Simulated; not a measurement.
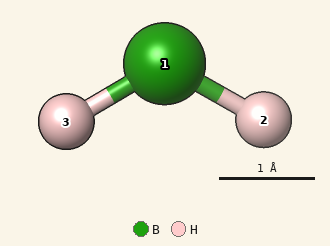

**Figure 1.** The structure as given in the input (ball-and-stick view, seen at a tilt; atoms are numbered from 1 in the order of the input).

## BH₂: geometry relaxation

BH₂, multiplicity 2, computed with PBE0/def2-SVP, UKS.

Figures and captions count atoms from 1; the log counts them from 0 in places.

Input file
```yaml
crystal:
  periodic: [false, false, false]
  atoms:
    - {symbol: B, position_ang: [-0.373900, 1.096100, -0.965000]}
    - {symbol: H, position_ang: [-1.007800, 0.632300, -1.885400]}
    - {symbol: H, position_ang: [-0.143000, 2.276400, -0.921600]}
basis:
  gaussian: {orbitals: def2-SVP}
magnetization: {spin_polarized: true, initial_magnetization: 1}
hamiltonian: {xc: {name: PBE0}}
relax: {}
```

Hardware: 1 thread of Arm Neoverse V2, 24 GiB of memory available, shared host.

Launched with:
```bash
dft run input.yaml --threads 1 --pin off --max-ram 3480MiB --events-out events.jsonl --progress --plain --runs-dir runs
```

The program's output
```
The last accepted step is kept in runs//last_step.txt (removed where the run ends without a failure and the disk answers)
Functional definition: PBE0
  name "PBE0"
  parameter a = 0.25
  parameter kappa = 0.804
  parameter beta = 0.06672455060314922
  exchange = (1 - a)*pbe_x(kappa = kappa, mu = beta*pi^2/3) + a*exact_x
  correlation = pbe_c(beta = beta)
271 factors; integrals over basis functions are off by at most 5.5e-4 eV
mean field evaluation 1: about -703.5326 eV, gradient 5.5e0 eV
mean field evaluation 2: about -703.7727 eV, gradient 1.7e0 eV
mean field evaluation 4: about -703.8006 eV, gradient 9.6e-2 eV
mean field evaluation 8: about -703.7992 eV, gradient 8.1e-4 eV
mean field evaluation 16: about -703.7992 eV, gradient 1.2e-5 eV
mean field -703.79921374 eV, -25.8641440525 hartree, gradient 1.2e-5 eV, S^2 0.751225; 1 other end points of the search recorded, 0 dependent functions left out
the calculation of the forces begins
reference -703.79923406 eV, -25.8641447996 hartree; 4, 3 occupied and 20, 21 virtual orbitals, 271 factors
relax step   1: F+E_penalty+E_count = -703.79921374 eV  Δ(F+E_penalty+E_count) = +0.000e0 eV  max|allowed force component| = 4.271e-1 eV/Å  Δτ_max = 0.0000 Å  (29 SCF iters, accepted)
these checks for a lower state are left out or cut short: starts, cluster_reference, orbital_swaps, neighbouring_geometries, increment
271 factors; integrals over basis functions are off by at most 5.4e-4 eV
mean field -703.82631353 eV, -25.8651399518 hartree, gradient 5.5e-5 eV, S^2 0.751365; 0 other end points of the search recorded, 0 dependent functions left out
the calculation of the forces begins
reference -703.82633324 eV, -25.8651406759 hartree; 4, 3 occupied and 20, 21 virtual orbitals, 271 factors
relax step   2: F+E_penalty+E_count = -703.82631353 eV  Δ(F+E_penalty+E_count) = -2.710e-2 eV  max|allowed force component| = 1.368e-1 eV/Å  Δτ_max = 0.0479 Å  (23 SCF iters, accepted)
these checks for a lower state are left out or cut short: starts, cluster_reference, orbital_swaps, neighbouring_geometries, increment
271 factors; integrals over basis functions are off by at most 5.3e-4 eV
mean field -703.82733990 eV, -25.8651776700 hartree, gradient 6.1e-6 eV, S^2 0.751393; 0 other end points of the search recorded, 0 dependent functions left out
the calculation of the forces begins
reference -703.82735952 eV, -25.8651783911 hartree; 4, 3 occupied and 20, 21 virtual orbitals, 271 factors
relax step   3: F+E_penalty+E_count = -703.82733990 eV  Δ(F+E_penalty+E_count) = -1.026e-3 eV  max|allowed force component| = 4.348e-2 eV/Å  Δτ_max = 0.0070 Å  (23 SCF iters, accepted)
these checks for a lower state are left out or cut short: starts, cluster_reference, orbital_swaps, neighbouring_geometries, increment
271 factors; integrals over basis functions are off by at most 5.3e-4 eV
mean field evaluation 32: about -703.8274 eV, gradient 3.1e-5 eV
mean field -703.82744427 eV, -25.8651815054 hartree, gradient 5.0e-5 eV, S^2 0.751399; 0 other end points of the search recorded, 0 dependent functions left out
the calculation of the forces begins
reference -703.82746388 eV, -25.8651822262 hartree; 4, 3 occupied and 20, 21 virtual orbitals, 271 factors
relax step   4: F+E_penalty+E_count = -703.82744427 eV  Δ(F+E_penalty+E_count) = -1.044e-4 eV  max|allowed force component| = 3.759e-3 eV/Å  Δτ_max = 0.0016 Å  (20 SCF iters, accepted)
```

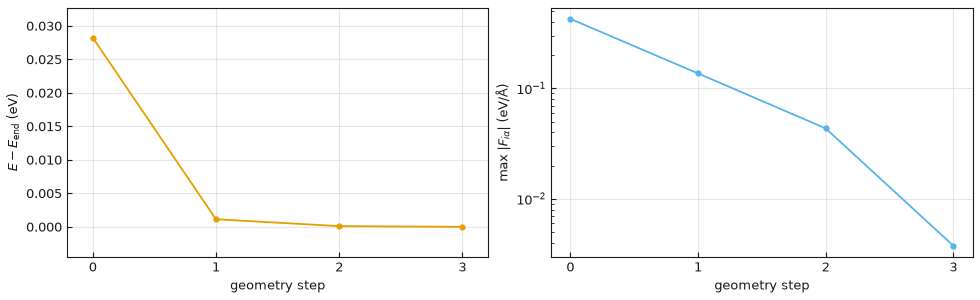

**Figure 2.** Progress of the relaxation, step by step (the first geometry is step 0 here and step 1 in the log).

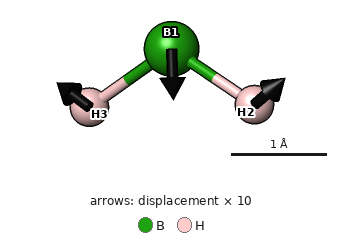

**Figure 3.** The starting structure with the displacements as black arrows, magnified 10 times (ball-and-stick view, seen at a tilt). The two geometries are laid on each other by the best rigid fit. B1 moves most after the best rigid fit: 0.055 Å. By element the largest moves are B 0.055 Å, H 0.050 Å. Distances before and after: B1–H2 1.210 → 1.205 Å. Among the angles that change: H2–B1–H3 120.3° → 129.0°. After 3 geometry steps the energy has fallen by 0.028 eV. The largest force component goes from 0.43 to 0.0038 eV/Å. (Atoms are counted from 1 in the order of the input.)

```
271 factors; integrals over basis functions are off by at most 5.3e-4 eV
mean field -703.82744427 eV, -25.8651815054 hartree, gradient 5.0e-5 eV, S^2 0.751399; 2 other end points of the search recorded, 0 dependent functions left out
the calculation of the forces begins
reference -703.82746388 eV, -25.8651822262 hartree; 4, 3 occupied and 20, 21 virtual orbitals, 271 factors
Total energy: -703.82746388 eV, -25.8651822262 hartree
Atom 0 at    -0.393077     1.127161    -1.005857 Å, force     0.000403    -0.000535     0.000824 eV/Å
Atom 1 at    -1.014904     0.584356    -1.883379 Å, force    -0.002056    -0.003224    -0.002489 eV/Å
Atom 2 at    -0.116719     2.293283    -0.882764 Å, force     0.001653     0.003759     0.001664 eV/Å
Dipole moment:    -0.035146     0.063409    -0.076749 e Å
```

Trajectory as extended XYZ (Å, eV, eV/Å), 4 frames, from step=1 to step=4
```
3
Properties=species:S:1:pos:R:3:forces:R:3 step=1 energy=-703.79921
B    -0.3739    1.0961   -0.9650   -0.2236   0.1917  -0.4271
H    -1.0078    0.6323   -1.8854    0.0435  -0.2735   0.1514
H    -0.1430    2.2764   -0.9216    0.1800   0.0818   0.2758
3
Properties=species:S:1:pos:R:3:forces:R:3 step=2 energy=-703.82631
B    -0.3900    1.1224   -0.9994   -0.0691   0.0759  -0.1368
H    -1.0167    0.5865   -1.8869    0.0785   0.0362   0.1202
H    -0.1180    2.2959   -0.8857   -0.0094  -0.1120   0.0167
3
Properties=species:S:1:pos:R:3:forces:R:3 step=3 energy=-703.82734
B    -0.3925    1.1263   -1.0047   -0.0183   0.0247  -0.0376
H    -1.0157    0.5838   -1.8846    0.0264   0.0188   0.0385
H    -0.1165    2.2947   -0.8827   -0.0080  -0.0435  -0.0008
3
Properties=species:S:1:pos:R:3:forces:R:3 step=4 energy=-703.82744
B    -0.3931    1.1272   -1.0059    0.0004  -0.0005   0.0008
H    -1.0149    0.5844   -1.8834   -0.0021  -0.0032  -0.0025
H    -0.1167    2.2933   -0.8828    0.0017   0.0038   0.0017
```

Results in brief

```tsv
quantity	value
outcome	converged
total energy	−25.865182 hartree
basis functions	24
largest force	0.005 eV/Å
⟨S²⟩	0.751
SCF solution under orbital rotations	stable
dipole moment	0.51 D
wall time	1.6 s
peak memory	0.083 GiB
```
